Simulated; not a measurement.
**[PH2]− (SMILES [PH2-]) at PBE0/3-21G**

What is the vertical singlet–triplet gap of [PH2]− at PBE0/3-21G? 

The results are computed with an electronic-structure code.

2 further runs of the same task are left out: 2 that didn't finish.

## 1. The structure to begin with

The species is [PH2]− (3 atoms), meant as a singlet with charge -1. As SMILES, `[PH2-]`. The shape is that of a GFN2-xTB optimisation.

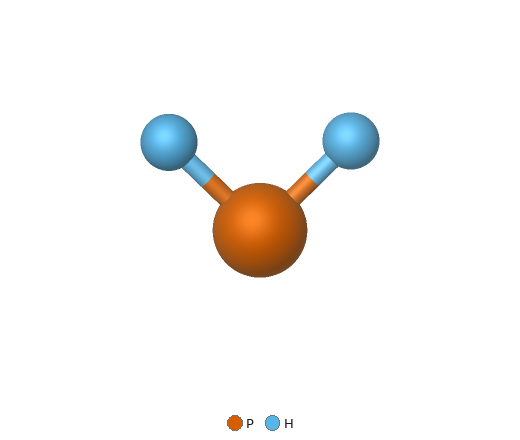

The structure, seen from a chosen angle (phosphorus orange, hydrogen blue).

## 2. The energy at PBE0/3-21G

Input file in.yaml:

```yaml
crystal:
  periodic: [false, false, false]
  atoms:
    - {symbol: P, position_ang: [0.498920, -0.293580, 0.245050]}
    - {symbol: H, position_ang: [0.105590, 0.990220, 0.165130]}
    - {symbol: H, position_ang: [-0.604500, -0.696650, -0.410180]}
basis:
  gaussian:
    orbitals: 3-21G.json
total_charge: -1
hamiltonian:
  xc: {name: PBE0}
accuracy: high
```

The basis set 3-21G is read from a file made from the Basis Set Exchange's data (not shown).

Command:

```
$ dft run in.yaml --threads 1 --pin off --max-ram 2610MiB --events-out events.jsonl --progress --plain --runs-dir runs
```

What it wrote:

```text
Warning: RAYON_NUM_THREADS=1 ignored (pool sized by the plan → 1); use --threads N
Functional definition: PBE0
  name "PBE0"
  parameter a = 0.25
  parameter kappa = 0.804
  parameter beta = 0.06672455060314922
  exchange = (1 - a)*pbe_x(kappa = kappa, mu = beta*pi^2/3) + a*exact_x
  correlation = pbe_c(beta = beta)
323 factors; integrals over basis functions are off by at most 2.1e-9 eV
mean field evaluation 1: about -9268.7765 eV, gradient 5.4e0 eV
mean field evaluation 2: about -9268.8902 eV, gradient 1.6e0 eV
mean field evaluation 4: about -9268.8996 eV, gradient 1.5e-1 eV
mean field evaluation 8: about -9268.8913 eV, gradient 1.7e-4 eV
mean field evaluation 16: about -9268.8913 eV, gradient 3.1e-8 eV
mean field -9268.89131291 eV, -340.6254730692 hartree, gradient 3.1e-8 eV, S^2 0.000000; 0 other end points of the search recorded, 0 dependent functions left out
reference -9268.89131417 eV, -340.6254731157 hartree; 9, 9 occupied and 8, 8 virtual orbitals, 323 factors
Total energy: -9268.89131417 eV, -340.6254731157 hartree
```

Run time: 0.52 s. Hardware: 1 thread of Arm Neoverse V1, shared host.

## 3. The triplet at the same level

Input file job.yaml:

```yaml
crystal:
  periodic: [false, false, false]
  atoms:
    - symbol: P
      position_ang: [0.498920, -0.293580, 0.245050]
    - symbol: H
      position_ang: [0.105590, 0.990220, 0.165130]
    - symbol: H
      position_ang: [-0.604500, -0.696650, -0.410180]
basis:
  gaussian: {orbitals: 3-21G.json}
total_charge: -1
magnetization: {spin_polarized: true, initial_magnetization: 2}
hamiltonian: {xc: {name: PBE0}}
accuracy: high
```

The basis set 3-21G is read from a file made from the Basis Set Exchange's data (not shown).

Command:

```
$ dft run job.yaml --threads 1 --pin off --max-ram 2610MiB --events-out events.jsonl --progress --plain --runs-dir runs
```

What it wrote:

```text
Warning: RAYON_NUM_THREADS=1 ignored (pool sized by the plan → 1); use --threads N
[... 7 set-up lines as earlier in the session ...]
323 factors; integrals over basis functions are off by at most 2.1e-9 eV
mean field evaluation 1: about -9263.8898 eV, gradient 6.4e0 eV
mean field evaluation 2: about -9264.1147 eV, gradient 3.3e0 eV
mean field evaluation 4: about -9264.1820 eV, gradient 5.6e-2 eV
mean field evaluation 8: about -9264.1778 eV, gradient 2.7e-4 eV
mean field evaluation 16: about -9264.1778 eV, gradient 1.2e-7 eV
mean field -9264.17775081 eV, -340.4522528572 hartree, gradient 1.7e-8 eV, S^2 2.002338; 0 other end points of the search recorded, 0 dependent functions left out
reference -9264.17775228 eV, -340.4522529110 hartree; 10, 8 occupied and 7, 9 virtual orbitals, 323 factors
Total energy: -9264.17775228 eV, -340.4522529110 hartree
```

Run time: 0.91 s. Hardware: 1 thread of Arm Neoverse V1, shared host; peak memory 0.097 GiB.

## 4. Outcome

At PBE0/3-21G:

| quantity | value |
| --- | --- |
| singlet: total energy | -340.62547 Eh |
| triplet: total energy | -340.45225 Eh |
| triplet: ⟨S²⟩ | 2.002 |
| vertical energy of the triplet above the singlet | 4.714 eV |

In words: At this shape the triplet lies 4.71 eV (109 kcal/mol) above the singlet. For an anion a state so high probably lies above electron detachment.
